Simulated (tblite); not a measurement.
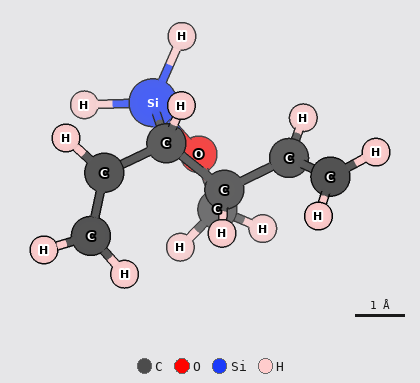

*The structure as given in the input (ball-and-stick view, seen at a tilt).*

## Geometry relaxation, with input and output: C$_{7}$H$_{12}$OSi

System: C$_{7}$H$_{12}$OSi.
Method: GFN2-xTB geometry optimisation, gas phase (tblite 0.8.0).

Input file
```
{"job": {"xc": "GFN2-xTB", "basis": "xTB", "kind": "relax"}, "charge": 0, "multiplicity": 1}
C      2.920000    -0.519000     0.654800
C      1.920400     0.304800     0.251500
C      0.589200    -0.186400    -0.257700
C      0.245300     0.479600    -1.639800
O     -0.289700     1.798400    -1.442900
Si    -1.137900     1.904400    -0.001900
C     -0.582000     0.168000     0.724400
C     -1.750700    -0.788800     0.821400
C     -1.945700    -1.934900     0.138600
H      2.801700    -1.597600     0.638500
H      3.851000    -0.115500     1.013600
H      2.090000     1.372600     0.307100
H      0.662600    -1.265200    -0.392300
H     -0.496700    -0.125600    -2.173700
H      1.129800     0.552800    -2.269500
H     -0.599200     3.014200     0.841500
H     -2.596000     1.977800    -0.231100
H     -0.202100     0.322900     1.743300
H     -2.521600    -0.515700     1.553100
H     -2.836300    -2.527300     0.321500
H     -1.261000    -2.302600    -0.600900
```

The first line tells a small driver script what to run in tblite; the rest is the geometry in Å.

Hardware: 1 CPU thread, shared host.

Launch command:
```bash
OMP_NUM_THREADS=1 python <driver script> task.json out
```

Log
```
step      E/eV     max force
  0    -731.38944    1.983
  1    -731.46877    1.729
  2    -731.52901    0.475
  3    -731.56645    0.410
  4    -731.58272    0.405
  5    -731.59385    0.217
  6    -731.60387    0.299
  7    -731.61239    0.377
  8    -731.61785    0.178
  9    -731.62077    0.107
 10    -731.62289    0.115
 11    -731.62517    0.143
 12    -731.62696    0.116
 13    -731.62834    0.106
 14    -731.62959    0.091
 15    -731.63096    0.088
 16    -731.63233    0.084
 17    -731.63344    0.068
 18    -731.63421    0.046
 19    -731.63483    0.049
 20    -731.63546    0.061
 21    -731.63618    0.074
 22    -731.63695    0.079
 23    -731.63773    0.080
 24    -731.63851    0.077
 25    -731.63933    0.080
 26    -731.64021    0.087
 27    -731.64109    0.083
 28    -731.64196    0.064
 29    -731.64293    0.059
 30    -731.64415    0.083
 31    -731.64560    0.096
 32    -731.64704    0.085
 33    -731.64826    0.073
 34    -731.64929    0.073
 35    -731.65030    0.079
 36    -731.65121    0.059
 37    -731.65188    0.050
 38    -731.65238    0.044
 39    -731.65287    0.056
 40    -731.65338    0.053
 41    -731.65381    0.042
 42    -731.65417    0.044
 43    -731.65450    0.039
 44    -731.65450    0.039
 45    -731.65467    0.039
 46    -731.65496    0.033
 47    -731.65508    0.035
 48    -731.65540    0.035
 49    -731.65557    0.036
 50    -731.65579    0.031
 51    -731.65596    0.033
 52    -731.65615    0.033
 53    -731.65633    0.031
 54    -731.65650    0.028
 55    -731.65667    0.030
 56    -731.65687    0.035
 57    -731.65706    0.029
 58    -731.65721    0.032
 59    -731.65732    0.031
 60    -731.65741    0.023
 61    -731.65750    0.021
 62    -731.65756    0.019
 63    -731.65761    0.018
 64    -731.65767    0.021
 65    -731.65773    0.022
 66    -731.65780    0.016
 67    -731.65785    0.012
 68    -731.65788    0.015
 69    -731.65793    0.018
 70    -731.65798    0.017
 71    -731.65803    0.013
 72    -731.65807    0.017
 73    -731.65811    0.017
 74    -731.65815    0.015
 75    -731.65819    0.013
 76    -731.65822    0.013
 77    -731.65825    0.013
 78    -731.65827    0.013
 79    -731.65831    0.014
 80    -731.65835    0.014
 81    -731.65838    0.013
 82    -731.65841    0.014
 83    -731.65844    0.012
 84    -731.65846    0.014
 85    -731.65849    0.011
 86    -731.65851    0.012
 87    -731.65853    0.010
 88    -731.65854    0.009
 89    -731.65855    0.008
 90    -731.65856    0.006
 91    -731.65857    0.005
 92    -731.65857    0.006
 93    -731.65857    0.005
 94    -731.65858    0.005
 95    -731.65858    0.006
 96    -731.65859    0.006
 97    -731.65860    0.009
 98    -731.65860    0.008
 99    -731.65861    0.007
100    -731.65862    0.007
101    -731.65862    0.005
102    -731.65863    0.004
103    -731.65863    0.005
104    -731.65864    0.005
105    -731.65864    0.006
106    -731.65865    0.005
107    -731.65865    0.004
108    -731.65865    0.004
```

Trajectory as extended XYZ (Å, eV, eV/Å), 12 frames, from step=0 to step=108
```
21
Properties=species:S:1:pos:R:3:forces:R:3 step=0 energy=-731.38944
C     2.9200   -0.5190    0.6548   -1.6040   0.9940  -0.6090
C     1.9204    0.3048    0.2515    1.1050  -1.2460   0.5840
C     0.5892   -0.1864   -0.2577   -0.4240   0.3860  -0.1060
C     0.2453    0.4796   -1.6398   -0.1440   0.1710   0.7550
O    -0.2897    1.7984   -1.4429   -0.2720  -0.8920   1.0660
Si   -1.1379    1.9044   -0.0019    0.4640  -0.0320  -0.2860
C    -0.5820    0.1680    0.7244   -0.2440   0.4020  -0.4980
C    -1.7507   -0.7888    0.8214    0.2190  -0.9680  -0.6300
C    -1.9457   -1.9349    0.1386   -0.0490   1.2620   0.8160
H     2.8017   -1.5976    0.6385    0.0910   0.2930  -0.0010
H     3.8510   -0.1155    1.0136   -0.0190  -0.1050  -0.0050
H     2.0900    1.3726    0.3071   -0.2320  -0.0350  -0.1000
H     0.6626   -1.2652   -0.3923   -0.0470  -0.0760  -0.0410
H    -0.4967   -0.1256   -2.1737   -0.0150   0.0580   0.1410
H     1.1298    0.5528   -2.2695    0.1340   0.1670   0.0120
H    -0.5992    3.0142    0.8415   -0.1950  -0.3880  -0.4590
H    -2.5960    1.9778   -0.2311    0.3870   0.0020   0.0020
H    -0.2021    0.3229    1.7433    0.0450  -0.1640  -0.2130
H    -2.5216   -0.5157    1.5531    0.4850   0.0760  -0.2610
H    -2.8363   -2.5273    0.3215    0.2740   0.1280  -0.1080
H    -1.2610   -2.3026   -0.6009    0.0420  -0.0350  -0.0560
21
Properties=species:S:1:pos:R:3:forces:R:3 step=9 energy=-731.62077
C     2.8731   -0.5042    0.6471    0.0050   0.0250  -0.0020
C     1.8886    0.2886    0.2647   -0.0050  -0.0400  -0.0680
C     0.5708   -0.2035   -0.2540   -0.0250  -0.0060   0.0090
C     0.2448    0.4682   -1.5984    0.0200  -0.0340  -0.0150
O    -0.2958    1.7501   -1.3767   -0.0210  -0.0550   0.0000
Si   -1.1295    1.8803    0.0168   -0.0230   0.0990  -0.0020
C    -0.5731    0.1729    0.7037   -0.0050   0.0920   0.0540
C    -1.7128   -0.7820    0.7953    0.0660  -0.0160   0.0710
C    -1.9240   -1.9029    0.1274    0.0040   0.0340   0.0070
H     2.7868   -1.5794    0.6278   -0.0430   0.0280  -0.0130
H     3.8138   -0.1171    0.9998    0.0010   0.0200   0.0280
H     2.0148    1.3651    0.2888   -0.0920  -0.0510   0.0220
H     0.6294   -1.2866   -0.3870    0.0090   0.0100   0.0000
H    -0.4933   -0.1362   -2.1376    0.0450   0.0280  -0.0460
H     1.1351    0.5922   -2.2201    0.0090  -0.0440  -0.0120
H    -0.6002    3.0023    0.7832    0.0110   0.0160  -0.0270
H    -2.5642    1.9776   -0.2407    0.0340  -0.0390   0.0210
H    -0.1811    0.2942    1.7167    0.0610  -0.0570   0.0430
H    -2.4405   -0.4731    1.5379   -0.0290  -0.0410  -0.0100
H    -2.8019   -2.4958    0.3217    0.0040  -0.0180  -0.0540
H    -1.2499   -2.2938   -0.6170   -0.0250   0.0490  -0.0040
21
Properties=species:S:1:pos:R:3:forces:R:3 step=19 energy=-731.63483
C     2.8620   -0.4949    0.6445   -0.0330   0.0330   0.0070
C     1.8704    0.2868    0.2593    0.0160  -0.0400  -0.0230
C     0.5580   -0.2162   -0.2557   -0.0130  -0.0070   0.0240
C     0.2420    0.4528   -1.6039    0.0180  -0.0400   0.0150
O    -0.3076    1.7289   -1.3810    0.0130  -0.0020  -0.0370
Si   -1.1134    1.8826    0.0262   -0.0270  -0.0130  -0.0130
C    -0.5628    0.1760    0.7246   -0.0010   0.0070  -0.0080
C    -1.7058   -0.7770    0.8182    0.0240  -0.0290  -0.0020
C    -1.9158   -1.8803    0.1206   -0.0230   0.0400   0.0000
H     2.7766   -1.5694    0.6160    0.0030   0.0020  -0.0160
H     3.7949   -0.1049    1.0131    0.0100   0.0280   0.0130
H     1.9600    1.3657    0.2973    0.0160  -0.0300   0.0150
H     0.6128   -1.3000   -0.3799    0.0310   0.0140   0.0010
H    -0.4783   -0.1453   -2.1726   -0.0010  -0.0090   0.0300
H     1.1468    0.5744   -2.2071   -0.0080   0.0210   0.0010
H    -0.5848    3.0292    0.7529    0.0300   0.0080  -0.0050
H    -2.5492    1.9527   -0.2206   -0.0270  -0.0010   0.0290
H    -0.1389    0.2753    1.7295   -0.0370  -0.0010  -0.0200
H    -2.4404   -0.4901    1.5626    0.0360   0.0030   0.0170
H    -2.7912   -2.4827    0.2926   -0.0210  -0.0170  -0.0140
H    -1.2442   -2.2468   -0.6371   -0.0070   0.0320  -0.0150
21
Properties=species:S:1:pos:R:3:forces:R:3 step=29 energy=-731.64293
C     2.8659   -0.4850    0.6493   -0.0220   0.0370   0.0370
C     1.8650    0.2860    0.2686    0.0030   0.0010  -0.0320
C     0.5596   -0.2260   -0.2514   -0.0170   0.0070   0.0290
C     0.2415    0.4295   -1.6063   -0.0050  -0.0400   0.0230
O    -0.3327    1.6981   -1.4001    0.0030  -0.0250  -0.0460
Si   -1.1156    1.8736    0.0173    0.0310  -0.0370  -0.0140
C    -0.5610    0.1746    0.7270    0.0040  -0.0430   0.0190
C    -1.7040   -0.7760    0.8343    0.0240  -0.0490   0.0030
C    -1.9357   -1.8477    0.0957   -0.0140   0.0230  -0.0380
H     2.8003   -1.5613    0.6025    0.0230   0.0480   0.0070
H     3.7808   -0.0731    1.0393    0.0370  -0.0360  -0.0160
H     1.9398    1.3650    0.3218    0.0170  -0.0140   0.0210
H     0.6275   -1.3110   -0.3677   -0.0240   0.0350   0.0140
H    -0.4663   -0.1854   -2.1713   -0.0050  -0.0120  -0.0030
H     1.1484    0.5602   -2.2057   -0.0300   0.0230   0.0130
H    -0.5434    3.0261    0.6977    0.0020   0.0410   0.0370
H    -2.5606    1.9363   -0.1613   -0.0250   0.0220  -0.0260
H    -0.1418    0.2829    1.7315    0.0250   0.0050  -0.0050
H    -2.3995   -0.5152    1.6249    0.0020  -0.0270  -0.0330
H    -2.7994   -2.4725    0.2498   -0.0070   0.0380   0.0450
H    -1.2780   -2.1622   -0.6965   -0.0210   0.0040  -0.0350
21
Properties=species:S:1:pos:R:3:forces:R:3 step=39 energy=-731.65287
C     2.8841   -0.4578    0.6656    0.0100  -0.0110  -0.0150
C     1.8705    0.2961    0.2839   -0.0170   0.0210  -0.0180
C     0.5692   -0.2334   -0.2343    0.0090   0.0140   0.0010
C     0.2317    0.3853   -1.6030    0.0100   0.0070   0.0170
O    -0.3956    1.6345   -1.4328    0.0150  -0.0190   0.0010
Si   -1.1162    1.8591    0.0100    0.0290  -0.0160  -0.0150
C    -0.5495    0.1737    0.7406   -0.0020  -0.0550   0.0120
C    -1.6820   -0.7869    0.8436   -0.0250  -0.0020   0.0200
C    -1.9696   -1.7963    0.0400   -0.0160  -0.0170  -0.0220
H     2.8412   -1.5341    0.6004    0.0120   0.0260   0.0130
H     3.7961   -0.0394    1.0592   -0.0300  -0.0130  -0.0250
H     1.9257    1.3751    0.3625   -0.0010  -0.0110  -0.0290
H     0.6362   -1.3211   -0.3286    0.0120   0.0300   0.0150
H    -0.4500   -0.2661   -2.1602    0.0280   0.0020   0.0040
H     1.1343    0.5447   -2.2009   -0.0040  -0.0110  -0.0010
H    -0.5059    3.0195    0.6481   -0.0040   0.0170   0.0320
H    -2.5637    1.9443   -0.1205   -0.0320   0.0120  -0.0280
H    -0.1267    0.2930    1.7411   -0.0010  -0.0070   0.0230
H    -2.3384   -0.5920    1.6834    0.0070   0.0150   0.0300
H    -2.8254   -2.4253    0.2207    0.0040   0.0170  -0.0170
H    -1.3749   -2.0560   -0.8193   -0.0040   0.0030   0.0000
21
Properties=species:S:1:pos:R:3:forces:R:3 step=49 energy=-731.65557
C     2.8866   -0.4513    0.6627    0.0230  -0.0060  -0.0130
C     1.8715    0.3010    0.2828   -0.0190   0.0110  -0.0280
C     0.5706   -0.2346   -0.2291    0.0040  -0.0100   0.0190
C     0.2340    0.3798   -1.5993    0.0230  -0.0200   0.0120
O    -0.3953    1.6269   -1.4307    0.0040  -0.0020  -0.0170
Si   -1.1163    1.8538    0.0111   -0.0170  -0.0070   0.0120
C    -0.5497    0.1680    0.7462    0.0000  -0.0040   0.0090
C    -1.6826   -0.7917    0.8494   -0.0240   0.0130  -0.0100
C    -1.9801   -1.7889    0.0340    0.0010  -0.0070  -0.0030
H     2.8450   -1.5272    0.6046   -0.0080   0.0000   0.0110
H     3.8017   -0.0338    1.0470   -0.0030   0.0170  -0.0100
H     1.9273    1.3806    0.3478    0.0010  -0.0090  -0.0080
H     0.6427   -1.3216   -0.3195    0.0040   0.0020   0.0050
H    -0.4416   -0.2768   -2.1585    0.0130   0.0250   0.0110
H     1.1381    0.5395   -2.1950    0.0010  -0.0050   0.0000
H    -0.5110    3.0131    0.6587   -0.0010   0.0000   0.0140
H    -2.5636    1.9508   -0.1357    0.0080  -0.0070  -0.0100
H    -0.1287    0.2874    1.7481    0.0050   0.0020  -0.0040
H    -2.3311   -0.5999    1.6958   -0.0060  -0.0030   0.0240
H    -2.8367   -2.4172    0.2088   -0.0200   0.0040   0.0020
H    -1.3897   -2.0411   -0.8297    0.0110   0.0070  -0.0180
21
Properties=species:S:1:pos:R:3:forces:R:3 step=58 energy=-731.65721
C     2.8924   -0.4446    0.6533   -0.0070   0.0040   0.0220
C     1.8709    0.3010    0.2776   -0.0030   0.0050  -0.0110
C     0.5690   -0.2413   -0.2226   -0.0020   0.0000   0.0140
C     0.2416    0.3768   -1.5930    0.0010  -0.0190   0.0090
O    -0.3813    1.6270   -1.4230    0.0070  -0.0020  -0.0090
Si   -1.1173    1.8473    0.0127   -0.0030  -0.0020   0.0020
C    -0.5530    0.1626    0.7509    0.0050   0.0070   0.0100
C    -1.6902   -0.7921    0.8551    0.0000   0.0000  -0.0070
C    -1.9905   -1.7817    0.0319    0.0020  -0.0060  -0.0100
H     2.8458   -1.5213    0.6183    0.0200   0.0020   0.0010
H     3.8096   -0.0171    1.0210    0.0100  -0.0050  -0.0090
H     1.9271    1.3812    0.3223    0.0020   0.0020   0.0020
H     0.6449   -1.3285   -0.3104   -0.0110   0.0080  -0.0030
H    -0.4357   -0.2719   -2.1575    0.0020  -0.0020  -0.0050
H     1.1508    0.5316   -2.1827   -0.0160   0.0000  -0.0020
H    -0.5175    3.0000    0.6764   -0.0060   0.0130   0.0050
H    -2.5626    1.9407   -0.1536    0.0080  -0.0020  -0.0020
H    -0.1320    0.2847    1.7520    0.0070  -0.0020   0.0070
H    -2.3352   -0.6046    1.7056    0.0030   0.0050   0.0080
H    -2.8494   -2.4090    0.1971   -0.0170   0.0000   0.0080
H    -1.3964   -2.0241   -0.8318   -0.0010  -0.0080  -0.0310
21
Properties=species:S:1:pos:R:3:forces:R:3 step=68 energy=-731.65788
C     2.8983   -0.4394    0.6535   -0.0030  -0.0010   0.0060
C     1.8730    0.3006    0.2770    0.0070  -0.0010  -0.0090
C     0.5697   -0.2439   -0.2174    0.0000  -0.0010   0.0000
C     0.2427    0.3725   -1.5886   -0.0020  -0.0010   0.0010
O    -0.3762    1.6251   -1.4190    0.0080  -0.0020   0.0050
Si   -1.1155    1.8457    0.0155   -0.0010   0.0060  -0.0090
C    -0.5517    0.1614    0.7550   -0.0060   0.0050   0.0000
C    -1.6902   -0.7927    0.8530   -0.0010  -0.0080   0.0020
C    -1.9968   -1.7772    0.0253   -0.0070   0.0030  -0.0060
H     2.8567   -1.5165    0.6278    0.0050  -0.0020  -0.0040
H     3.8190   -0.0080    1.0083   -0.0040   0.0060   0.0020
H     1.9279    1.3814    0.3127    0.0030   0.0020   0.0050
H     0.6403   -1.3311   -0.3037    0.0140  -0.0040  -0.0010
H    -0.4359   -0.2738   -2.1542   -0.0060  -0.0060   0.0080
H     1.1512    0.5243   -2.1798   -0.0020   0.0040  -0.0010
H    -0.5268    3.0026    0.6834    0.0000  -0.0050  -0.0080
H    -2.5594    1.9348   -0.1621   -0.0040  -0.0010   0.0070
H    -0.1325    0.2809    1.7574    0.0020  -0.0020   0.0000
H    -2.3321   -0.6097    1.7070    0.0000   0.0000   0.0030
H    -2.8586   -2.4003    0.1937   -0.0080   0.0000   0.0020
H    -1.4118   -2.0198   -0.8453    0.0040   0.0090  -0.0040
21
Properties=species:S:1:pos:R:3:forces:R:3 step=78 energy=-731.65827
C     2.9039   -0.4354    0.6547    0.0030   0.0010   0.0000
C     1.8759    0.3011    0.2780    0.0080   0.0010  -0.0070
C     0.5731   -0.2464   -0.2144   -0.0030   0.0000  -0.0020
C     0.2428    0.3678   -1.5856   -0.0030   0.0020  -0.0040
O    -0.3700    1.6234   -1.4159   -0.0040  -0.0060   0.0020
Si   -1.1160    1.8421    0.0155    0.0050   0.0110  -0.0060
C    -0.5505    0.1584    0.7561   -0.0070   0.0010   0.0050
C    -1.6909   -0.7939    0.8525    0.0020  -0.0100   0.0040
C    -2.0058   -1.7705    0.0184   -0.0030   0.0040  -0.0040
H     2.8693   -1.5127    0.6303   -0.0070   0.0010  -0.0020
H     3.8226    0.0020    1.0069    0.0030   0.0030   0.0040
H     1.9312    1.3818    0.3114   -0.0090   0.0050   0.0070
H     0.6482   -1.3335   -0.2998   -0.0040  -0.0050   0.0000
H    -0.4417   -0.2783   -2.1441   -0.0030  -0.0020  -0.0040
H     1.1479    0.5160   -2.1824    0.0040  -0.0040  -0.0020
H    -0.5316    3.0036    0.6778    0.0030  -0.0030   0.0010
H    -2.5608    1.9287   -0.1598    0.0020  -0.0070   0.0000
H    -0.1329    0.2781    1.7588    0.0050  -0.0010   0.0070
H    -2.3281   -0.6159    1.7113    0.0050   0.0000  -0.0010
H    -2.8693   -2.3917    0.1874    0.0030   0.0050  -0.0040
H    -1.4262   -2.0076   -0.8576    0.0000   0.0050   0.0040
21
Properties=species:S:1:pos:R:3:forces:R:3 step=88 energy=-731.65854
C     2.9063   -0.4293    0.6552    0.0000  -0.0020   0.0020
C     1.8758    0.3034    0.2782    0.0000  -0.0010   0.0020
C     0.5746   -0.2492   -0.2132   -0.0040  -0.0010   0.0020
C     0.2414    0.3613   -1.5852    0.0020   0.0020  -0.0010
O    -0.3681    1.6186   -1.4165   -0.0040  -0.0030   0.0020
Si   -1.1129    1.8390    0.0152   -0.0010   0.0030  -0.0010
C    -0.5475    0.1566    0.7588   -0.0070  -0.0040   0.0030
C    -1.6893   -0.7943    0.8547    0.0000  -0.0060   0.0030
C    -2.0115   -1.7612    0.0122    0.0010   0.0010  -0.0020
H     2.8740   -1.5066    0.6288    0.0010  -0.0040  -0.0030
H     3.8233    0.0098    1.0101   -0.0010   0.0040   0.0000
H     1.9244    1.3844    0.3162   -0.0030   0.0020  -0.0030
H     0.6506   -1.3365   -0.2962    0.0020  -0.0020   0.0010
H    -0.4462   -0.2845   -2.1404    0.0020  -0.0010   0.0000
H     1.1453    0.5055   -2.1847    0.0040   0.0000  -0.0030
H    -0.5288    3.0024    0.6740    0.0010   0.0000   0.0000
H    -2.5584    1.9168   -0.1572   -0.0010   0.0040  -0.0010
H    -0.1289    0.2756    1.7612    0.0030   0.0000   0.0010
H    -2.3213   -0.6226    1.7186    0.0030   0.0030  -0.0030
H    -2.8769   -2.3809    0.1772    0.0080   0.0030   0.0000
H    -1.4347   -1.9912   -0.8674   -0.0050   0.0020   0.0000
21
Properties=species:S:1:pos:R:3:forces:R:3 step=98 energy=-731.65860
C     2.9065   -0.4280    0.6553    0.0020   0.0000   0.0000
C     1.8749    0.3032    0.2785   -0.0010   0.0020   0.0020
C     0.5744   -0.2506   -0.2126   -0.0040  -0.0010   0.0030
C     0.2415    0.3590   -1.5851    0.0010  -0.0010  -0.0010
O    -0.3707    1.6149   -1.4172   -0.0010   0.0010  -0.0050
Si   -1.1128    1.8382    0.0154    0.0010  -0.0020   0.0000
C    -0.5471    0.1561    0.7600   -0.0060  -0.0050  -0.0010
C    -1.6886   -0.7949    0.8561   -0.0030  -0.0020   0.0000
C    -2.0128   -1.7585    0.0106   -0.0010   0.0010  -0.0020
H     2.8766   -1.5053    0.6270    0.0020  -0.0030   0.0010
H     3.8218    0.0136    1.0111    0.0050   0.0000   0.0000
H     1.9213    1.3842    0.3168    0.0010   0.0040   0.0010
H     0.6511   -1.3380   -0.2945   -0.0020  -0.0010   0.0000
H    -0.4439   -0.2881   -2.1414   -0.0010  -0.0010   0.0000
H     1.1459    0.5042   -2.1837    0.0020   0.0030   0.0000
H    -0.5268    3.0011    0.6733    0.0030   0.0020   0.0010
H    -2.5581    1.9199   -0.1571    0.0000   0.0010   0.0010
H    -0.1271    0.2752    1.7621   -0.0030   0.0000  -0.0040
H    -2.3192   -0.6250    1.7213    0.0040  -0.0020   0.0010
H    -2.8769   -2.3798    0.1754    0.0030   0.0040   0.0010
H    -1.4388   -1.9842   -0.8719    0.0000  -0.0010   0.0020
21
Properties=species:S:1:pos:R:3:forces:R:3 step=108 energy=-731.65865
C     2.9073   -0.4263    0.6554    0.0010   0.0000  -0.0030
C     1.8742    0.3033    0.2798    0.0000   0.0020   0.0000
C     0.5739   -0.2512   -0.2117    0.0000   0.0000   0.0020
C     0.2420    0.3572   -1.5852    0.0000  -0.0020   0.0000
O    -0.3751    1.6110   -1.4200    0.0020   0.0010  -0.0010
Si   -1.1126    1.8380    0.0143    0.0000  -0.0030   0.0020
C    -0.5484    0.1558    0.7599    0.0000  -0.0020   0.0010
C    -1.6891   -0.7959    0.8570    0.0000  -0.0010   0.0010
C    -2.0151   -1.7567    0.0091    0.0000   0.0000   0.0000
H     2.8799   -1.5038    0.6265   -0.0020  -0.0020   0.0010
H     3.8225    0.0164    1.0103    0.0000   0.0010   0.0000
H     1.9193    1.3844    0.3185    0.0010   0.0030   0.0010
H     0.6506   -1.3388   -0.2928    0.0000   0.0010   0.0000
H    -0.4400   -0.2924   -2.1429    0.0000  -0.0010  -0.0010
H     1.1475    0.5052   -2.1818    0.0000   0.0020   0.0020
H    -0.5220    2.9990    0.6720    0.0020   0.0010  -0.0010
H    -2.5578    1.9244   -0.1554   -0.0010  -0.0010   0.0000
H    -0.1288    0.2757    1.7619    0.0000   0.0010  -0.0010
H    -2.3159   -0.6304    1.7257   -0.0010   0.0010   0.0000
H    -2.8781   -2.3792    0.1745    0.0000   0.0000   0.0010
H    -1.4433   -1.9785   -0.8756   -0.0020  -0.0010  -0.0020
```

Summary

```json
{"quantity": "outcome", "value": "converged"}
{"quantity": "total energy", "value": "−731.6587 eV"}
{"quantity": "wall time", "value": "0.91 s"}
{"quantity": "peak memory", "value": "0.19 GiB"}
```

Hardware: one thread of Arm Neoverse V1. The machine was shared with other jobs.
